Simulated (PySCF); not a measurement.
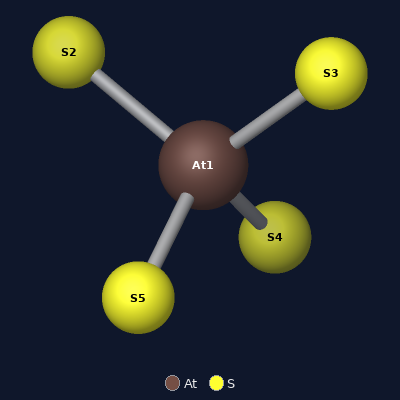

Structure of AtS₄⁻, singlet.

Unscaled harmonic wavenumbers and double-harmonic intensities, B3LYP/def2-SVPD (ECP) in PySCF 2.14.0, isolated molecule. The structure is the lowest point that the starts tried gave, with the shape that electron-pair counting expects. Degenerate modes count as one line, with their intensities summed.

### Predict the infrared spectrum.

The most intense lines (point group Td) lie at 312.7 cm⁻¹ (168.5 km/mol, t2) and 124.1 cm⁻¹ (15.2 km/mol, t2). It has no imaginary mode, so it is a minimum.

| cm⁻¹ | km/mol | symmetry |
| --- | --- | --- |
| 100.8 | 0.0 | e (×2) |
| 124.1 | 15.2 | t2 (×3) |
| 312.7 | 168.5 | t2 (×3) |
| 316.0 | 0.0 | a1 |

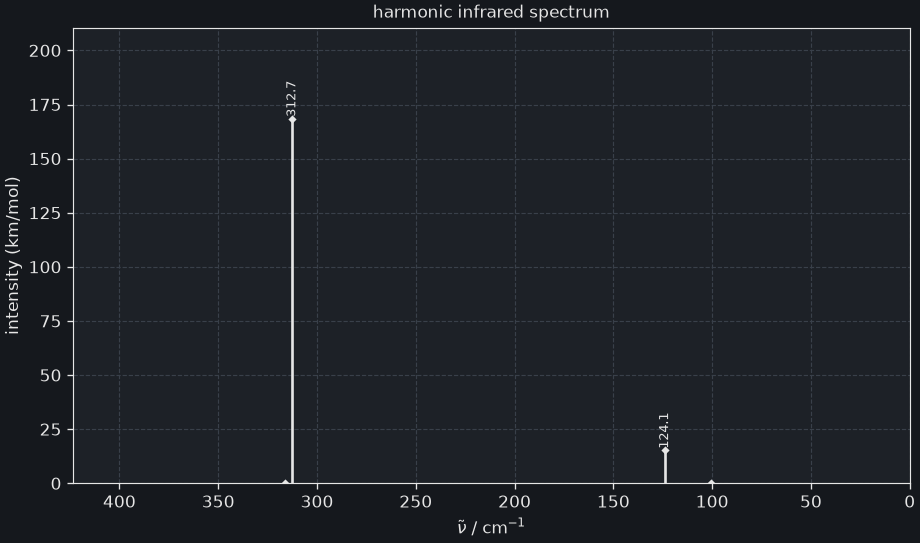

Note: spin-orbit coupling is left out, and with At it can shift these values; double-zeta basis on some or all atoms.

Run time: one of the runs behind this, made with PySCF (5 atoms in its input), took 38 s (wall time) on 4 threads of Arm Neoverse V2. The host was shared with other jobs, which can slow a run.
